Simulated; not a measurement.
# Simulated STM of Co(0001)-(2x1)-Sn surface alloy, part 2 of 4

Aim: Tersoff-Hamann images and vacuum spectra of Co(0001)-(2x1)-Sn surface alloy.

Plane-wave DFT, PBE, built-in PAW (the session's first sound run).

So far, work function, upper face (eV): step 2 (relaxation) 3.84.

### 3. Images and spectra

This step: plane-wave DFT, PBE, built-in PAW; Tersoff-Hamann images.

In the Tersoff-Hamann model the current follows the density of the states between the Fermi level and the bias, at the tip's place. That density is a faint tail, so the mesh is dense, empty bands are added and converged tightly, and narrow windows give the spectrum.

input.yaml

```yaml
crystal:
  lattice:
    - [5.02, 0.0, 0.0]
    - [1.255, 2.1737237635, 0.0]
    - [0.0, 0.0, 23.61483]
  atoms:
    - { symbol: Co, position: [0.33333333, 0.66666667, 0.3599433068], spin: 1.7 }
    - { symbol: Co, position: [0.83333333, 0.66666667, 0.3599433068], spin: 1.7 }
    - { symbol: Co, position: [0.0, 0.0, 0.4461438003], spin: 1.7 }
    - { symbol: Co, position: [0.5, 0.0, 0.4461438003], spin: 1.7 }
    - { symbol: Co, position: [0.3396841162, 0.6601426391, 0.5309485793], spin: 1.7 }
    - { symbol: Co, position: [0.8306851767, 0.6691580267, 0.5309657752], spin: 1.7 }
    - { symbol: Co, position: [0.0020839737, -0.0021973818, 0.613540707], spin: 1.7 }
    - { symbol: Sn, position: [0.5006224244, -0.0007903907, 0.6426037806] }
magnetization:
  spin_polarized: true
kpoints:
  mp_grid: { grid: [18, 30, 1] }
hamiltonian:
  xc: pbe
scf:
  occupations: { method: fermi_dirac, width: 0.05 }
  convergence: { dr2_threshold: 1.0e-09 }
  n_extra_bands: 18
efield:
  axis: 3
  dipole_correction: true
  ramp_position: 0.97
  ramp_width: 0.06
output:
  band_densities:
    - { e_range: [-0.2, 0] }
    - { e_range: [-0.7, 0] }
    - { e_range: [-1.5, 0] }
    - { e_range: [0, 0.2] }
    - { e_range: [0, 0.7] }
    - { e_range: [0, 1.5] }
    - { e_range: [-2.0, -1.8] }
    - { e_range: [-1.8, -1.6] }
    - { e_range: [-1.6, -1.4] }
    - { e_range: [-1.4, -1.2] }
    - { e_range: [-1.2, -1.0] }
    - { e_range: [-1.0, -0.8] }
    - { e_range: [-0.8, -0.6] }
    - { e_range: [-0.6, -0.4] }
    - { e_range: [-0.4, -0.2] }
    - { e_range: [0.2, 0.4] }
    - { e_range: [0.4, 0.6] }
    - { e_range: [0.6, 0.8] }
    - { e_range: [0.8, 1.0] }
    - { e_range: [1.0, 1.2] }
    - { e_range: [1.2, 1.4] }
    - { e_range: [1.4, 1.6] }
    - { e_range: [1.6, 1.8] }
    - { e_range: [1.8, 2.0] }
  band_residual_tolerance: 0.0001
  dos: { projected: true, e_range: [-5, 4] }
  write_potential: true
  write_density: true
  volumetric_format: npy
```

Command:

```console
$ dft run input.yaml --threads 4 --pin off --max-ram 12288MiB --backend cpu --events-out ev --progress --plain --runs-dir out
```

Numbers of over 12 decimals in the logs are rounded to 6 here.

The program printed:

```text
Warning: the band count 85 (scf.n_extra_bands) hosts the net moment |M| = 11.9000 μB (N_el = 133) but caps the reachable moment at 2·n_bands − N_el = 37.0000 μB, below the 87 bands that the automatic rule leaves for it — a moment growing past the seed, or the majority channel's smearing tail, pins there with fewer empty majority states than that count leaves; raise or omit scf.n_extra_bands unless the cap is intended
[...]
Crystal: 8 atoms, lattice volume = 257.687 Å³
Basis set: ecut = 420 eV, 5049 PW (Γ)
Bands: 85, of which v1, the nominal top of the filled ones, is band 67 counted from 1 (66 counted from 0)
Symmetry: 1 space group operations
k-points: 272 of 540 (time reversal used)
[...]
Starting moments: Σ|m| = 11.9 μB on 7 of 8 sites
[...]
SCF iter   1: F=—  HF=-41900.383478 eV  |F-HF|=—  |Δ(HF+E_count)|=         —  Δρ=4.50e-2 (↑1.56e-2 ↓4.50e-2)  dr2=1.61e1  dr2_m=1.55e0  M=11.938 μB ∫|m|=12.448 μB  β_m=1.00  ethr=3.10e-3  p=-0.000 e·Å  D=-2.55e-6 V/Å  ΔV_dip=0.00 eV  dr2_dipole=1.69e0  V_vac-E_F(+/−)=7.20/7.20 eV  ⟨swp⟩=10.7  Hψ=246394  notcnv=0  defer=769
[...]
SCF iter  23: F=-41904.258724 eV  HF=-41904.258724 eV  |F-HF|=3.42e-10  |Δ(HF+E_count)|=  5.82e-11  Δρ=2.20e-7 (↑5.66e-8 ↓2.20e-7)  dr2=2.24e-10  dr2_m=1.66e-11  M=11.266 μB ∫|m|=12.409 μB  ethr=1.00e-12  p=0.070 e·Å  D=4.92e-2 V/Å  ΔV_dip=-1.16 eV  dr2_dipole=1.16e-11  V_vac-E_F(+/−)=3.84/5.00 eV  ⟨swp⟩=2.6  Hψ=109944  notcnv=0
SCF 1 converged in 23 iterations: F = -41904.258724 eV  dr2 = 2.24e-10
[...]
NSCF: frozen V_eff on 5 k-points
efield: sawtooth ramp at fractional position 0.9700 (kept from the solve that this one continues, or follows in the run), width 0.0600; the density the first Hamiltonian is built on has a dipole p = 0.070 e·Å; the dipole correction subtracts the counter field D = 4.92e-2 V/Å, which shifts the + side's vacuum level by -1.16 eV against the − side's; the planar-averaged density in the ramp window peaks in size at 1.2e-5 e/Å³
SCF converged after 23 iterations
an eigenvalue changed by more than its tolerance at an iteration that met the thresholds in force, so the SCF went on 2 times, its first undamped step at iteration 19: the last check found none over its tolerance
Magnetization: 11.2660 μB (72.1330 up, 60.8670 down)
Absolute magnetization: 12.4139 μB (∫|ρ↑−ρ↓|, with the PAW one-centre terms)
[...]
Per-site moments (μB) at R_I (Å): [(1.818569, 1.030734), (1.822992, 1.030734), (1.747875, 1.021144), (1.716980, 1.016317), (1.690797, 1.006888), (1.730676, 1.004712), (1.193071, 1.004712), (-0.010108, 1.035375)]
Free energy (F): -41904.258724 eV
[...]
Internal energy: -41904.178458 eV  (E = F + TS)
E sigma→0 (E₀):  -41904.218591 eV
Entropy (-TS):   -0.080266 eV (-10.033 meV/atom)
Fermi energy:    4.033100 eV
Dipole field:    D = 0.049175 V/Å  (p = 0.070029 e·Å, saw-weighted, corrected)
Work function:   Φ+ = 3.8392 eV   Φ− = 5.0005 eV
[...]
--- Band table (eV; the first three rows and the last of 544) ---
  k-point 0 ↑: bands = [... 63 lower, 2.7981, 2.8291, 2.9050, 3.0150, 3.0873, 3.2605, 3.3325, 3.3744, ... 14 higher]
  k-point 1 ↑: bands = [... 63 lower, 2.7828, 2.8197, 2.8618, 2.9946, 3.0628, 3.2337, 3.2684, 3.3216, ... 14 higher]
  k-point 2 ↑: bands = [... 63 lower, 2.7327, 2.7599, 2.8396, 2.9902, 3.0423, 3.0844, 3.1593, 3.2965, ... 14 higher]
  k-point 271 ↓: bands = [... 63 lower, 4.5936, 4.8118, 4.8893, 5.0679, 5.1337, 5.2178, 5.2372, 6.4728, ... 14 higher]
--- Band densities, each state counted as filled ---
  window                                       electrons  max residual (eV)  cut levels
  e_range: [-0.2, 0]                 0.351852 + 1.705556             3.4e-6           0
  e_range: [-0.7, 0]                 1.896296 + 5.416667             3.4e-6           0
  e_range: [-1.5, 0]               10.431481 + 12.551852             3.4e-6           0
  e_range: [0, 0.2]                  0.268519 + 1.624074             1.1e-5           0
  e_range: [0, 0.7]                  0.924074 + 5.122222             5.0e-5           0
  e_range: [0, 1.5]                 1.968519 + 11.637037             5.0e-5           0
  e_range: [-2, -1.8]                1.792593 + 1.170370             2.9e-6           0
  e_range: [-1.8, -1.6]              1.862963 + 0.650000             2.9e-6           0
  e_range: [-1.6, -1.4]              1.724074 + 1.275926             3.2e-6           0
  e_range: [-1.4, -1.2]              2.562963 + 1.633333             3.2e-6           0
  e_range: [-1.2, -1]                1.764815 + 1.744444             3.1e-6           0
  e_range: [-1, -0.8]                2.212963 + 2.311111             3.0e-6           0
  e_range: [-0.8, -0.6]              1.644444 + 1.642593             3.2e-6           0
  e_range: [-0.6, -0.4]              0.483333 + 1.509259             3.2e-6           0
  e_range: [-0.4, -0.2]              0.442593 + 1.357407             3.2e-6           0
  e_range: [0.2, 0.4]                0.211111 + 1.355556             1.1e-5           0
  e_range: [0.4, 0.6]                0.300000 + 1.194444             4.6e-5           0
  e_range: [0.6, 0.8]                0.287037 + 1.759259             5.0e-5           0
  e_range: [0.8, 1]                  0.253704 + 2.190741             4.9e-5           0
  e_range: [1, 1.2]                  0.311111 + 2.403704             4.9e-5           0
  e_range: [1.2, 1.4]                0.192593 + 0.872222             4.9e-5           0
  e_range: [1.4, 1.6]                0.246296 + 0.403704             4.4e-5           0
  e_range: [1.6, 1.8]                0.255556 + 0.374074             4.6e-5           0
  e_range: [1.8, 2]                  0.220370 + 0.451852             4.2e-5           0
```

It took 18 min on 4 threads of Arm Neoverse V1, shared host; peak memory 9.7 GiB; 71 min of CPU time.

This step gave:

```
energy at zero smearing        : -41904.2186 eV
total moment                   : 11.27 μB
site moments                   : 1.819, 1.823, 1.748, 1.717, 1.691, 1.731, 1.193, -0.01011 μB
work function, upper face      : 3.839 eV
work function, lower face      : 5.000 eV
dipole along the normal        : 0.07003 e·Å
decay constant at -0.2 V       : 1.146 Å⁻¹
decay constant at -0.7 V       : 1.163 Å⁻¹
decay constant at -1.5 V       : 1.189 Å⁻¹
decay constant at +0.2 V       : 1.138 Å⁻¹
decay constant at +0.7 V       : 1.117 Å⁻¹
decay constant at +1.5 V       : 1.027 Å⁻¹
step between the vacuum levels : -1.161 eV
```

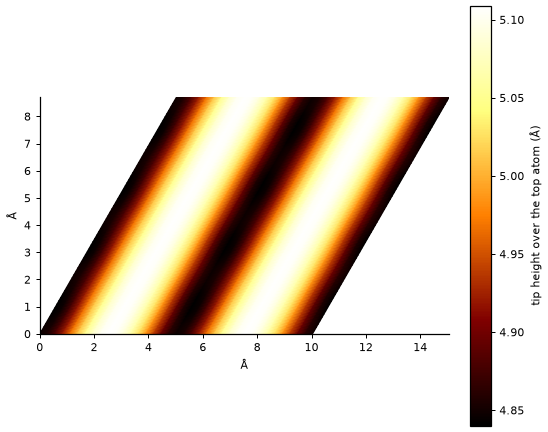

Tip height over the top atom over a1 and a2. Constant current at the density 7.106e-07 e/Å^3, sample bias +0.2 V. The cell is repeated, with its origin at the lower left corner.

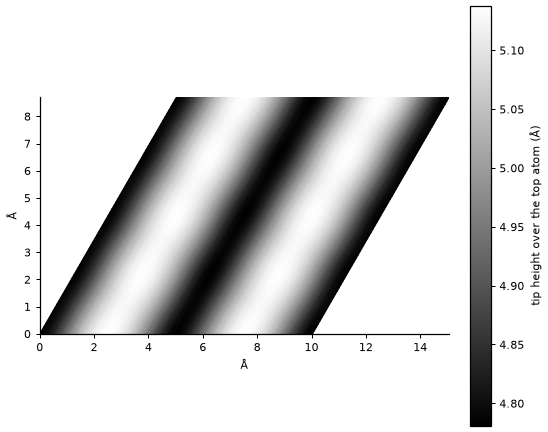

Tip height over the top atom over a1 and a2. Constant current at the density 3.111e-06 e/Å^3, sample bias +0.7 V, tip polarisation 0.4 along the up spin. The cell is repeated, with its origin at the lower left corner.

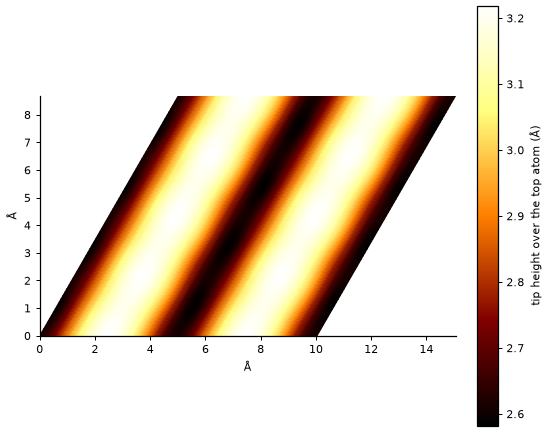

Tip height over the top atom over a1 and a2. Constant current at the density 2.510e-04 e/Å^3, sample bias -0.7 V, tip polarisation 0.4 along the up spin. The cell is repeated, with its origin at the lower left corner.

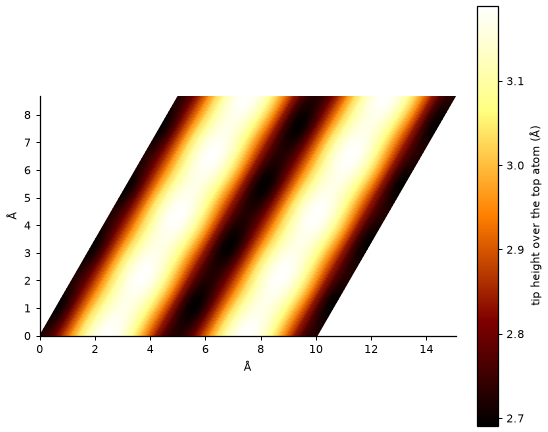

Tip height over the top atom over a1 and a2. Constant current at the density 3.837e-04 e/Å^3, sample bias -1.5 V, tip polarisation 0.4 along the up spin. The cell is repeated, with its origin at the lower left corner.

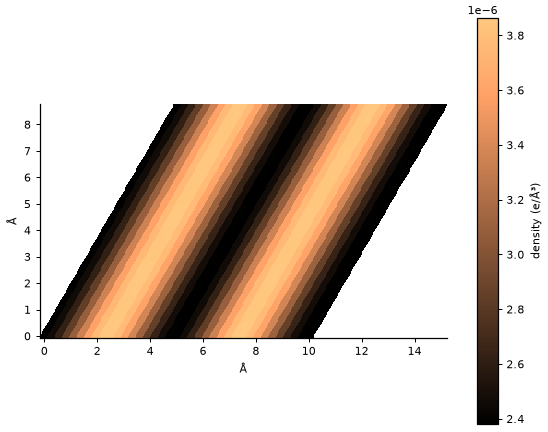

Density over a1 and a2. Constant height 5 Å over the top atom, sample bias -1.5 V. The cell is repeated, with its origin at the lower left corner.

Local density of states 4 A over the top atom against energy, zero at the Fermi level; values in e/(Å³ eV):

| energy (eV) | mean over the cell | over Sn (atom 8) | over Co (atom 7) |
| --- | --- | --- | --- |
| -1.90 | 7.0e-6 | 7.8e-6 | 6.2e-6 |
| -1.70 | 7.3e-6 | 7.4e-6 | 7.2e-6 |
| -1.50 | 1.5e-5 | 1.7e-5 | 1.4e-5 |
| -1.30 | 1.7e-5 | 1.9e-5 | 1.5e-5 |
| -1.10 | 7.6e-6 | 8.1e-6 | 7.3e-6 |
| -0.90 | 1.4e-5 | 1.9e-5 | 9.4e-6 |
| -0.70 | 2.1e-5 | 2.9e-5 | 1.4e-5 |
| -0.50 | 2.6e-5 | 3.7e-5 | 1.6e-5 |
| -0.30 | 3.5e-5 | 5.1e-5 | 2.0e-5 |
| -0.10 | 4.3e-5 | 5.8e-5 | 3.0e-5 |
| 0.10 | 3.5e-5 | 5.0e-5 | 2.2e-5 |
| 0.30 | 4.6e-5 | 7.7e-5 | 1.8e-5 |
| 0.50 | 4.2e-5 | 6.7e-5 | 2.1e-5 |
| 0.70 | 5.0e-5 | 8.0e-5 | 2.4e-5 |
| 0.90 | 8.4e-5 | 1.4e-4 | 3.9e-5 |
| 1.10 | 9.9e-5 | 1.5e-4 | 5.7e-5 |
| 1.30 | 7.9e-5 | 1.2e-4 | 4.4e-5 |
| 1.50 | 1.0e-4 | 1.5e-4 | 6.5e-5 |
| 1.70 | 1.1e-4 | 1.5e-4 | 7.1e-5 |
| 1.90 | 1.5e-4 | 2.1e-4 | 9.8e-5 |

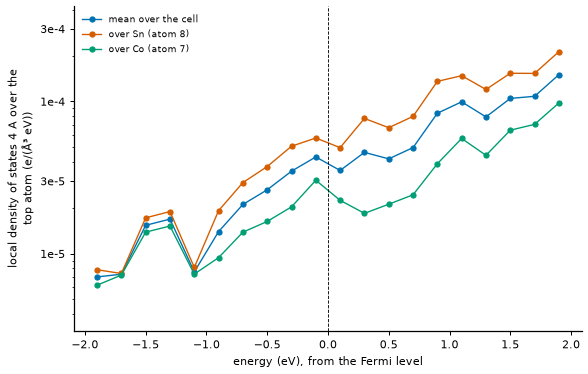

Local density of states 4 A over the top atom against energy.

Table of spin polarisation of the vacuum states at 4 A by energy, zero at the Fermi level:

| energy (eV) | mean over the cell | over Sn (atom 8) | over Co (atom 7) |
| --- | --- | --- | --- |
| -1.90 | -0.249 | -0.245 | -0.233 |
| -1.70 | 0.591 | 0.635 | 0.557 |
| -1.50 | 0.394 | 0.368 | 0.423 |
| -1.30 | -0.0518 | -0.0925 | -0.00502 |
| -1.10 | -0.128 | -0.156 | -0.119 |
| -0.90 | 0.0185 | 0.175 | -0.277 |
| -0.70 | 0.250 | 0.438 | -0.113 |
| -0.50 | 0.363 | 0.535 | -0.00960 |
| -0.30 | 0.329 | 0.509 | -0.114 |
| -0.10 | 0.00595 | 0.183 | -0.326 |
| 0.10 | 0.0941 | 0.174 | -0.0760 |
| 0.30 | -0.248 | -0.317 | 0.0180 |
| 0.50 | 0.231 | 0.189 | 0.381 |
| 0.70 | 0.204 | 0.0848 | 0.559 |
| 0.90 | -0.152 | -0.200 | -0.0515 |
| 1.10 | -0.132 | -0.143 | -0.0981 |
| 1.30 | -0.251 | -0.222 | -0.297 |
| 1.50 | -0.0772 | -0.0650 | -0.0697 |
| 1.70 | -0.269 | -0.241 | -0.307 |
| 1.90 | -0.225 | -0.276 | -0.129 |

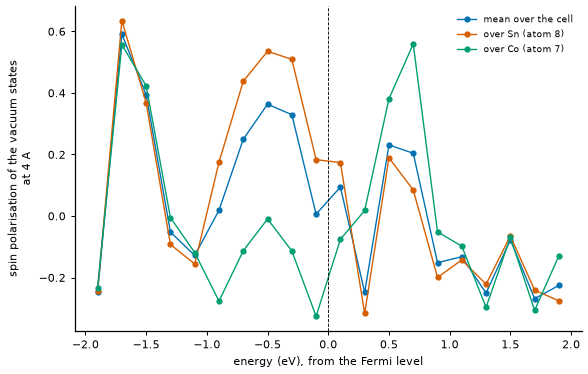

Spin polarisation of the vacuum states at 4 A against energy.

States from -0.7 to 0 eV. Planar mean of the window's density against height over the top atom:

| height over the top atom (Å) | planar mean of the window's density (e/Å³) |
| --- | --- |
| 1.50 | 0.00534 |
| 1.75 | 0.00337 |
| 2.00 | 0.00205 |
| 2.25 | 0.00121 |
| 2.50 | 7.1e-4 |
| 2.75 | 4.1e-4 |
| 3.00 | 2.3e-4 |
| 3.25 | 1.3e-4 |
| 3.50 | 7.5e-5 |
| 3.75 | 4.2e-5 |
| 4.00 | 2.3e-5 |
| 4.25 | 1.3e-5 |
| 4.50 | 7.3e-6 |
| 4.75 | 4.0e-6 |
| 5.00 | 2.2e-6 |
| 5.25 | 1.2e-6 |
| 5.50 | 6.8e-7 |
| 5.75 | 3.8e-7 |
| 6.00 | 2.1e-7 |
| 6.25 | 1.2e-7 |
| 6.50 | 6.4e-8 |
| 6.75 | 3.6e-8 |

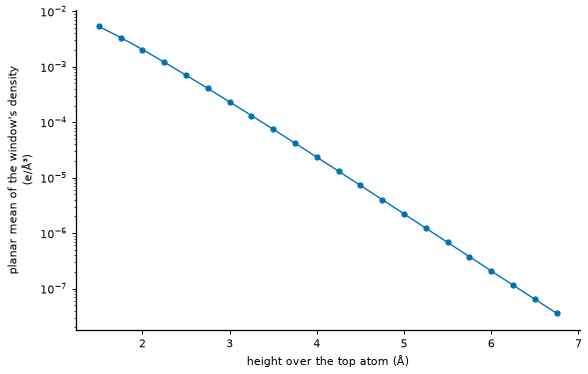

Planar mean of the window's density against height over the top atom.

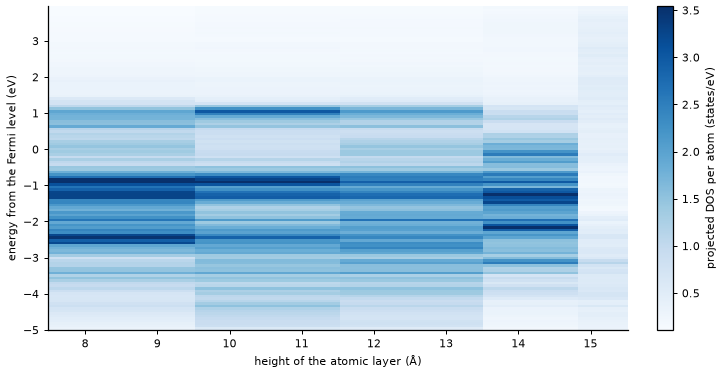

Projected DOS per atom over height of the atomic layer and energy from the Fermi level. Layers: Co2 Co2 Co2 Co Sn from below.

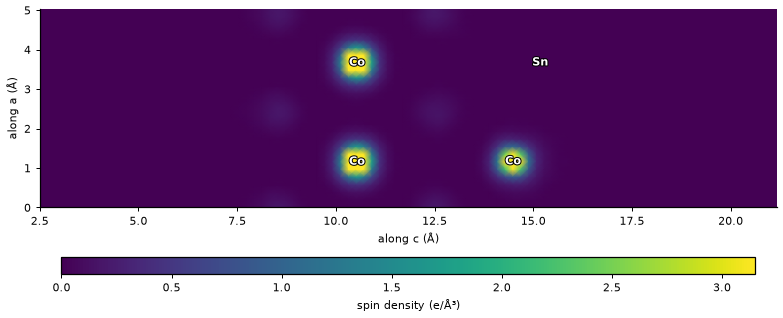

Spin density in the ca plane at fractional y = 0.000, with atoms of Co and Sn within 0.2 Å of it. The map starts off the cell's origin, so that atoms lie inside it. The far vacuum is left out of the map.

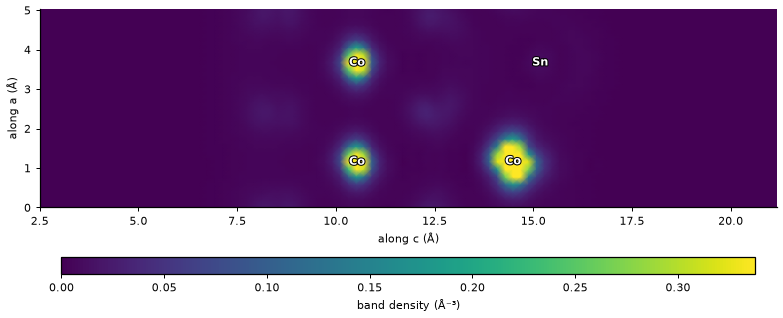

Band density in the ca plane at fractional y = 0.000, with atoms of Co and Sn within 0.2 Å of it. The map starts off the cell's origin, so that atoms lie inside it. The far vacuum is left out of the map.

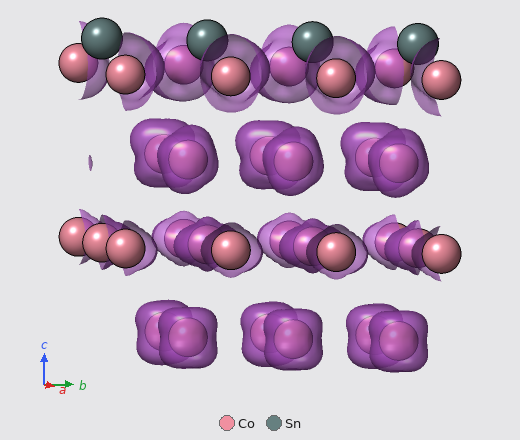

Surface of band density = 0.027 Å⁻³, which holds about 70 % of the integral of its size. 1×3×1 cells are drawn.

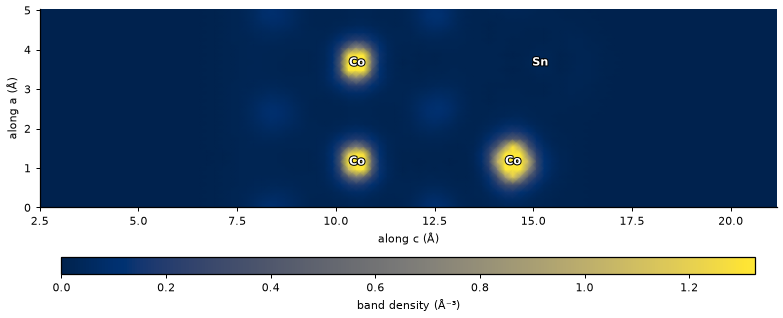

Band density in the ca plane at fractional y = 0.000, with atoms of Co and Sn within 0.2 Å of it. The map starts off the cell's origin, so that atoms lie inside it. The far vacuum is left out of the map.

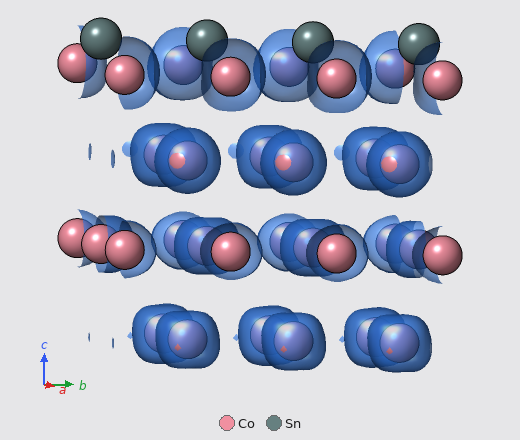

Surface of band density = 0.096 Å⁻³, which holds about 70 % of the integral of its size. 1×3×1 cells are drawn.

By hand: a state at energy E under a flat barrier decays with κ = 0.512 √(barrier in eV) Å⁻¹. For the window at +0.2 V the mean barrier is 3.84 − (+0.10) = 3.74 eV, so κ = 0.99 Å⁻¹ for states at the zone centre; the fit gives 1.14 Å⁻¹. It is larger, as for states with momentum along the surface, which decay faster.

Over the biases and setpoints the corrugation runs from 0.21 to 0.84 Å.

[end of part 2 of 4]

[Logs are printed without paths, hosts, clocks, repeated set-up lines and the standing remarks that a program may print on its own settings, such as how far it seeks lower states.]

[Hosts, paths, dates, database ids (printed as entryN), source tags and the programs' standing remarks are cut or masked in the printed files.]
